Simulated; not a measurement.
# Run report: CH₄S₂, geometry relaxation

The run: geometry relaxation of CH₄S₂. Method and program: B3LYP/6-31G*, RKS.

The atoms were displaced at random from an optimised geometry. Figures and captions count atoms from 1; the log counts them from 0 in places.

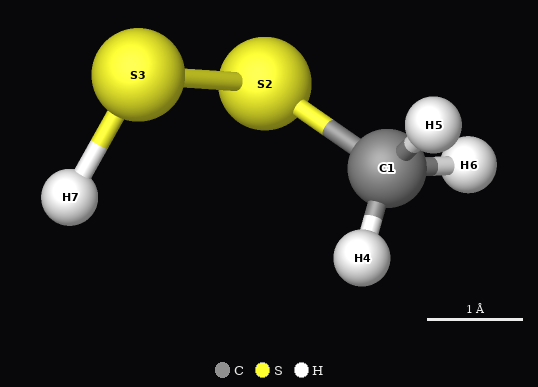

Fig. 1: The input geometry (ball-and-stick view, seen at a tilt; atoms are numbered from 1 in the order of the input). Bond lengths as drawn: C–H 1.02 to 1.14 Å, C–S 1.71 Å, H–S 1.50 Å and S–S 2.07 Å.

### Input file
```yaml
crystal:
  periodic: [false, false, false]
  atoms:
    - {symbol: C, position_ang: [-0.766946, 0.448480, -0.222283]}
    - {symbol: S, position_ang: [0.295209, 0.325996, 1.113474]}
    - {symbol: S, position_ang: [1.926012, -0.626541, 0.259559]}
    - {symbol: H, position_ang: [-1.059072, -0.453741, -0.584806]}
    - {symbol: H, position_ang: [-0.399878, 1.034310, -1.066649]}
    - {symbol: H, position_ang: [-1.632250, 1.109456, 0.116764]}
    - {symbol: H, position_ang: [1.472702, -2.042316, 0.454439]}
basis:
  gaussian:
    orbitals: "6-31G*"
relax:
  f_tol: 0.003
hamiltonian:
  xc: {name: B3LYP}
```

Run on 1 thread of AMD EPYC (Zen 5), 16 GiB of memory available, shared host.

Launch command:
```bash
dft run run.yaml --threads 1 --pin off --max-ram 3480MiB --events-out events.jsonl --progress --plain --runs-dir runs
```

### What the program printed
```
The last accepted step is kept in runs//last_step.txt (removed where the run ends without a failure and the disk answers)
Functional definition: B3LYP
  name "B3LYP"
  parameter a0 = 0.2
  parameter ax = 0.72
  parameter ac = 0.81
  exchange = (1 - a0 - ax)*slater_x + ax*b88_x + a0*exact_x
  correlation = (1 - ac)*vwn_rpa_c + ac*lyp_c
652 factors; integrals over basis functions are off by at most 3.7e-4 eV
mean field evaluation 1: about -22769.3735 eV, gradient 3.6e1 eV
mean field evaluation 2: about -22768.0595 eV, gradient 4.1e1 eV
mean field evaluation 4: about -22772.3519 eV, gradient 1.3e0 eV
mean field evaluation 8: about -22772.3690 eV, gradient 2.2e-2 eV
mean field -22772.36898027 eV, -836.8691243589 hartree, gradient 6.8e-5 eV, S^2 0.000000; 0 other end points of the search recorded, 0 dependent functions left out
the calculation of the forces begins
reference -22772.36918510 eV, -836.8691318861 hartree; 21, 21 occupied and 40, 40 virtual orbitals, 652 factors
relax step   1: F+E_penalty+E_count = -22772.36898027 eV  Δ(F+E_penalty+E_count) = +0.000e0 eV  max|allowed force component| = 4.262e0 eV/Å  Δτ_max = 0.0000 Å  (23 SCF iters, accepted)
these checks for a lower state are left out or cut short: starts, cluster_reference, orbital_swaps, neighbouring_geometries, increment
652 factors; integrals over basis functions are off by at most 3.5e-4 eV
mean field evaluation 16: about -22772.8221 eV, gradient 1.1e-1 eV
mean field -22772.83409139 eV, -836.8862168773 hartree, gradient 1.1e-5 eV, S^2 0.000000; 0 other end points of the search recorded, 0 dependent functions left out
the calculation of the forces begins
reference -22772.83429684 eV, -836.8862244275 hartree; 21, 21 occupied and 40, 40 virtual orbitals, 652 factors
relax step   2: F+E_penalty+E_count = -22772.83409139 eV  Δ(F+E_penalty+E_count) = -4.651e-1 eV  max|allowed force component| = 1.272e0 eV/Å  Δτ_max = 0.1349 Å  (28 SCF iters, accepted)
these checks for a lower state are left out or cut short: starts, cluster_reference, orbital_swaps, neighbouring_geometries, increment
652 factors; integrals over basis functions are off by at most 3.7e-4 eV
mean field -22772.91689377 eV, -836.8892598087 hartree, gradient 1.5e-5 eV, S^2 0.000000; 0 other end points of the search recorded, 0 dependent functions left out
the calculation of the forces begins
reference -22772.91709683 eV, -836.8892672711 hartree; 21, 21 occupied and 40, 40 virtual orbitals, 652 factors
relax step   3: F+E_penalty+E_count = -22772.91689377 eV  Δ(F+E_penalty+E_count) = -8.280e-2 eV  max|allowed force component| = 4.819e-1 eV/Å  Δτ_max = 0.1435 Å  (28 SCF iters, accepted)
these checks for a lower state are left out or cut short: starts, cluster_reference, orbital_swaps, neighbouring_geometries, increment
652 factors; integrals over basis functions are off by at most 3.6e-4 eV
mean field evaluation 32: about -22772.9355 eV, gradient 3.7e-5 eV
mean field -22772.93554398 eV, -836.8899451913 hartree, gradient 1.0e-5 eV, S^2 0.000000; 0 other end points of the search recorded, 0 dependent functions left out
the calculation of the forces begins
reference -22772.93574755 eV, -836.8899526723 hartree; 21, 21 occupied and 40, 40 virtual orbitals, 652 factors
relax step   4: F+E_penalty+E_count = -22772.93554398 eV  Δ(F+E_penalty+E_count) = -1.865e-2 eV  max|allowed force component| = 7.666e-2 eV/Å  Δτ_max = 0.0540 Å  (27 SCF iters, accepted)
these checks for a lower state are left out or cut short: starts, cluster_reference, orbital_swaps, neighbouring_geometries, increment
652 factors; integrals over basis functions are off by at most 3.6e-4 eV
mean field -22772.92962725 eV, -836.8897277554 hartree, gradient 1.3e-5 eV, S^2 0.000000; 0 other end points of the search recorded, 0 dependent functions left out
the calculation of the forces begins
reference -22772.92983039 eV, -836.8897352205 hartree; 21, 21 occupied and 40, 40 virtual orbitals, 652 factors
relax step   5: F+E_penalty+E_count = -22772.92962725 eV  Δ(F+E_penalty+E_count) = +5.917e-3 eV  max|allowed force component| = 2.095e-1 eV/Å  Δτ_max = 0.0332 Å  (27 SCF iters, rejected (line search))
these checks for a lower state are left out or cut short: starts, cluster_reference, orbital_swaps, neighbouring_geometries, increment
652 factors; integrals over basis functions are off by at most 3.6e-4 eV
mean field -22772.93616938 eV, -836.8899681742 hartree, gradient 1.6e-5 eV, S^2 0.000000; 0 other end points of the search recorded, 0 dependent functions left out
the calculation of the forces begins
reference -22772.93637303 eV, -836.8899756583 hartree; 21, 21 occupied and 40, 40 virtual orbitals, 652 factors
relax step   6: F+E_penalty+E_count = -22772.93616938 eV  Δ(F+E_penalty+E_count) = -6.254e-4 eV  max|allowed force component| = 3.250e-2 eV/Å  Δτ_max = 0.0166 Å  (23 SCF iters, accepted)
these checks for a lower state are left out or cut short: starts, cluster_reference, orbital_swaps, neighbouring_geometries, increment
652 factors; integrals over basis functions are off by at most 3.6e-4 eV
mean field -22772.93621743 eV, -836.8899699398 hartree, gradient 2.2e-5 eV, S^2 0.000000; 0 other end points of the search recorded, 0 dependent functions left out
the calculation of the forces begins
reference -22772.93642103 eV, -836.8899774220 hartree; 21, 21 occupied and 40, 40 virtual orbitals, 652 factors
relax step   7: F+E_penalty+E_count = -22772.93621743 eV  Δ(F+E_penalty+E_count) = -4.804e-5 eV  max|allowed force component| = 1.031e-2 eV/Å  Δτ_max = 0.0087 Å  (22 SCF iters, accepted)
these checks for a lower state are left out or cut short: starts, cluster_reference, orbital_swaps, neighbouring_geometries, increment
652 factors; integrals over basis functions are off by at most 3.6e-4 eV
mean field -22772.93623479 eV, -836.8899705778 hartree, gradient 2.0e-5 eV, S^2 0.000000; 0 other end points of the search recorded, 0 dependent functions left out
the calculation of the forces begins
reference -22772.93643842 eV, -836.8899780611 hartree; 21, 21 occupied and 40, 40 virtual orbitals, 652 factors
relax step   8: F+E_penalty+E_count = -22772.93623479 eV  Δ(F+E_penalty+E_count) = -1.736e-5 eV  max|allowed force component| = 3.702e-3 eV/Å  Δτ_max = 0.0036 Å  (21 SCF iters, accepted)
these checks for a lower state are left out or cut short: starts, cluster_reference, orbital_swaps, neighbouring_geometries, increment
652 factors; integrals over basis functions are off by at most 3.6e-4 eV
mean field evaluation 64: about -22772.9362 eV, gradient 6.1e-5 eV
mean field -22772.93623808 eV, -836.8899706989 hartree, gradient 6.1e-5 eV, S^2 0.000000; 0 other end points of the search recorded, 0 dependent functions left out
the calculation of the forces begins
reference -22772.93644172 eV, -836.8899781826 hartree; 21, 21 occupied and 40, 40 virtual orbitals, 652 factors
relax step   9: F+E_penalty+E_count = -22772.93623808 eV  Δ(F+E_penalty+E_count) = -3.295e-6 eV  max|allowed force component| = 1.400e-3 eV/Å  Δτ_max = 0.0017 Å  (19 SCF iters, accepted)
```

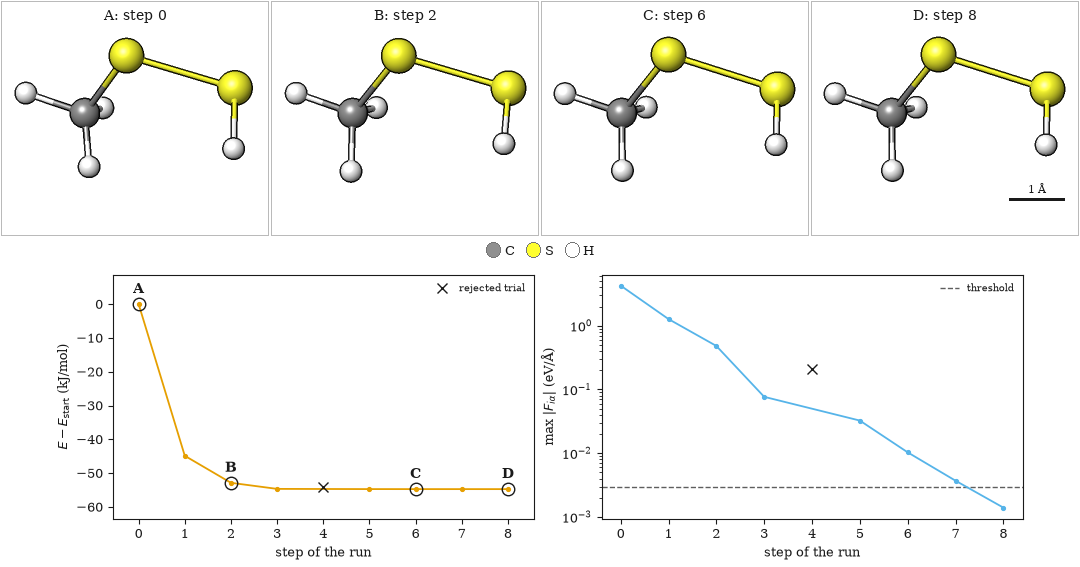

Fig. 2: Frames of the relaxation (ball-and-stick view, seen at an oblique angle) above the curves, on which the letters mark them (the first geometry is step 0 here and step 1 in the log).

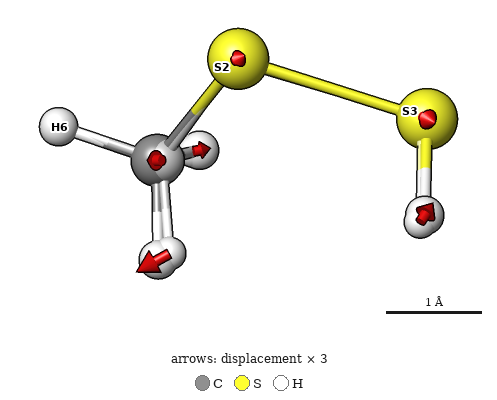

Fig. 3: Start (faint) and end (solid) with the displacements as red arrows, magnified 3 times (ball-and-stick view, seen at an oblique angle). The two geometries are laid on each other by the best rigid fit. The largest move after the best rigid fit is that of H4, 0.14 Å. By element the largest moves are H 0.14 Å, S 0.08 Å, C 0.08 Å. Distances before and after: S3–H7 1.499 → 1.357 Å, C1–S2 1.711 → 1.834 Å, C1–H4 1.015 → 1.093 Å, C1–H6 1.140 → 1.095 Å. Among the angles that change: H5–C1–H6 100.0° → 109.3°, S2–C1–H5 115.7° → 110.9°, H4–C1–H6 113.8° → 109.2°. The energy falls by 54.7 kJ/mol in 8 geometry steps. Largest force component: 4.3 eV/Å at the start, 0.0014 eV/Å at the end. The line search rejected the trial step at point 4 (counted from 0) and went back. (Atoms are counted from 1 in the order of the input.)

```
652 factors; integrals over basis functions are off by at most 3.6e-4 eV
mean field -22772.93623808 eV, -836.8899706989 hartree, gradient 6.1e-5 eV, S^2 0.000000; 1 other end points of the search recorded, 0 dependent functions left out
the calculation of the forces begins
reference -22772.93644172 eV, -836.8899781826 hartree; 21, 21 occupied and 40, 40 virtual orbitals, 652 factors
Total energy: -22772.93644172 eV, -836.8899781826 hartree
Atom 0 at    -0.817298     0.501795    -0.259244 Å, force     0.000758     0.000492     0.001182 eV/Å
Atom 1 at     0.337553     0.302906     1.151645 Å, force     0.000032    -0.000806    -0.000742 eV/Å
Atom 2 at     1.958592    -0.699456     0.291240 Å, force     0.000328     0.001400    -0.000004 eV/Å
Atom 3 at    -1.196983    -0.464072    -0.600594 Å, force     0.000050    -0.000341    -0.000011 eV/Å
Atom 4 at    -0.336318     1.032157    -1.083666 Å, force    -0.000035    -0.000162    -0.000353 eV/Å
Atom 5 at    -1.650192     1.102503     0.121368 Å, force    -0.000670     0.000424    -0.000267 eV/Å
Atom 6 at     1.540421    -1.980189     0.449749 Å, force    -0.000464    -0.001007     0.000196 eV/Å
Dipole moment:    -0.321490    -0.142577    -0.230644 e Å
```

### Trajectory as extended XYZ (Å, eV, eV/Å), 9 frames, from step=1 to step=9
```
7
Properties=species:S:1:pos:R:3:forces:R:3 step=1 energy=-22772.36898
C    -0.7669    0.4485   -0.2223   -1.7021   4.2620  -0.7976
S     0.2952    0.3260    1.1135    1.6077   0.0709   2.0458
S     1.9260   -0.6265    0.2596   -0.5071  -2.4684   0.3617
H    -1.0591   -0.4537   -0.5848   -1.3747  -2.8786  -0.9822
H    -0.3999    1.0343   -1.0666    0.5642   0.0021  -0.0936
H    -1.6322    1.1095    0.1168    0.5666  -1.1761  -0.1565
H     1.4727   -2.0423    0.4544    0.8454   2.1881  -0.3776
7
Properties=species:S:1:pos:R:3:forces:R:3 step=2 energy=-22772.83409
C    -0.8099    0.5004   -0.2440   -0.9023   1.1147  -1.1445
S     0.3067    0.3149    1.1021    0.9291  -0.2532   1.2723
S     1.9564   -0.7039    0.3144   -0.1011  -0.7046  -0.0586
H    -1.1918   -0.4377   -0.6029   -0.3335  -0.5858  -0.1575
H    -0.3782    1.0500   -1.0927    0.0635  -0.1004   0.1460
H    -1.6531    1.1219    0.1298    0.3260  -0.3762  -0.0468
H     1.6057   -2.0498    0.4637    0.0183   0.9055  -0.0109
7
Properties=species:S:1:pos:R:3:forces:R:3 step=3 energy=-22772.91689
C    -0.8007    0.4911   -0.2563   -0.3851  -0.1102  -0.4819
S     0.3336    0.2824    1.1411    0.2169   0.0960   0.2399
S     1.9827   -0.6923    0.2968   -0.1158   0.0977   0.0343
H    -1.2274   -0.4607   -0.6119    0.2431   0.1611   0.0970
H    -0.3350    1.0291   -1.0924   -0.0430  -0.0915   0.1679
H    -1.6272    1.0894    0.1379   -0.0289   0.1182   0.0048
H     1.5097   -1.9434    0.4554    0.1127  -0.2711  -0.0619
7
Properties=species:S:1:pos:R:3:forces:R:3 step=4 energy=-22772.93554
C    -0.8205    0.5027   -0.2591    0.0187  -0.0055  -0.0409
S     0.3329    0.2968    1.1477    0.0767  -0.0009   0.0728
S     1.9611   -0.7006    0.2849   -0.0662   0.0223   0.0241
H    -1.2013   -0.4629   -0.5990   -0.0138   0.0100  -0.0351
H    -0.3325    1.0335   -1.0792   -0.0304  -0.0171  -0.0247
H    -1.6521    1.1072    0.1184    0.0070  -0.0053   0.0161
H     1.5482   -1.9812    0.4567    0.0081  -0.0033  -0.0123
7
Properties=species:S:1:pos:R:3:forces:R:3 step=5 energy=-22772.92963 accepted=F
C    -0.8047    0.4932   -0.2569   -0.1974   0.1331   0.1214
S     0.3272    0.3057    1.1730    0.0253  -0.0646  -0.2095
S     1.9334   -0.6841    0.2769    0.1544  -0.0376   0.0673
H    -1.1933   -0.4699   -0.5967    0.0372  -0.0195   0.0326
H    -0.3236    1.0186   -1.0849    0.0572  -0.0114   0.0494
H    -1.6342    1.1012    0.1197   -0.0597   0.0040  -0.0660
H     1.5310   -1.9690    0.4396   -0.0170  -0.0041   0.0049
7
Properties=species:S:1:pos:R:3:forces:R:3 step=6 energy=-22772.93617
C    -0.8170    0.5011   -0.2588    0.0110   0.0110  -0.0047
S     0.3379    0.3057    1.1523    0.0188  -0.0153  -0.0046
S     1.9606   -0.6993    0.2933   -0.0325  -0.0015   0.0096
H    -1.1952   -0.4659   -0.5986    0.0004   0.0024  -0.0043
H    -0.3357    1.0317   -1.0832   -0.0061  -0.0096  -0.0011
H    -1.6508    1.1017    0.1199   -0.0007  -0.0016   0.0046
H     1.5361   -1.9794    0.4456    0.0091   0.0147   0.0005
7
Properties=species:S:1:pos:R:3:forces:R:3 step=7 energy=-22772.93622
C    -0.8171    0.5020   -0.2592   -0.0050  -0.0021   0.0040
S     0.3368    0.3017    1.1523    0.0019   0.0023  -0.0103
S     1.9570   -0.6992    0.2887    0.0047  -0.0027   0.0064
H    -1.1969   -0.4637   -0.6011   -0.0004   0.0005   0.0000
H    -0.3360    1.0324   -1.0835    0.0022   0.0001   0.0036
H    -1.6500    1.1028    0.1214   -0.0031   0.0015  -0.0011
H     1.5419   -1.9804    0.4520   -0.0004   0.0003  -0.0027
7
Properties=species:S:1:pos:R:3:forces:R:3 step=8 energy=-22772.93624
C    -0.8171    0.5019   -0.2592    0.0009   0.0000  -0.0009
S     0.3385    0.3042    1.1511   -0.0016  -0.0012   0.0037
S     1.9585   -0.7000    0.2914    0.0018   0.0010  -0.0024
H    -1.1954   -0.4644   -0.6008   -0.0003  -0.0001   0.0002
H    -0.3370    1.0332   -1.0835   -0.0006   0.0003  -0.0019
H    -1.6509    1.1012    0.1217    0.0004   0.0006   0.0002
H     1.5390   -1.9804    0.4498   -0.0006  -0.0006   0.0011
7
Properties=species:S:1:pos:R:3:forces:R:3 step=9 energy=-22772.93624
C    -0.8173    0.5018   -0.2592    0.0008   0.0005   0.0012
S     0.3376    0.3029    1.1516    0.0000  -0.0008  -0.0007
S     1.9586   -0.6995    0.2912    0.0003   0.0014   0.0000
H    -1.1970   -0.4641   -0.6006    0.0001  -0.0003   0.0000
H    -0.3363    1.0322   -1.0837    0.0000  -0.0002  -0.0004
H    -1.6502    1.1025    0.1214   -0.0007   0.0004  -0.0003
H     1.5404   -1.9802    0.4497   -0.0005  -0.0010   0.0002
```

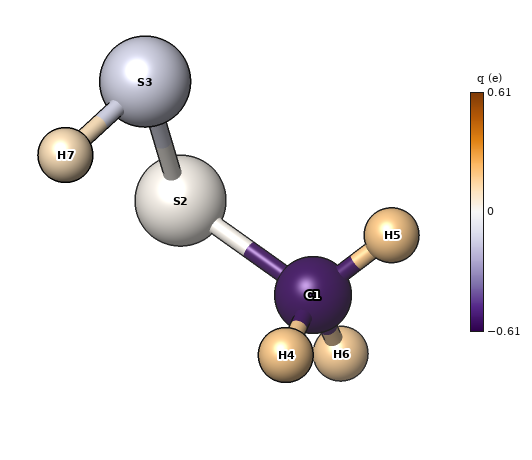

Fig. 4: Mulliken charges, as the colour of each atom (ball-and-stick view, seen at a tilt; atoms are numbered from 1 in the order of the input). By element: C −0.58, S −0.13 to +0.03 and H +0.11 to +0.20 e.

### Key numbers

| quantity | value |
| --- | --- |
| outcome | converged |
| total energy | −836.889978 hartree |
| basis functions | 61 |
| largest force | 0.001 eV/Å |
| SCF solution under orbital rotations | stable |
| dipole moment | 2.02 D |
| wall time | 7.5 s |
| peak memory | 0.14 GiB |
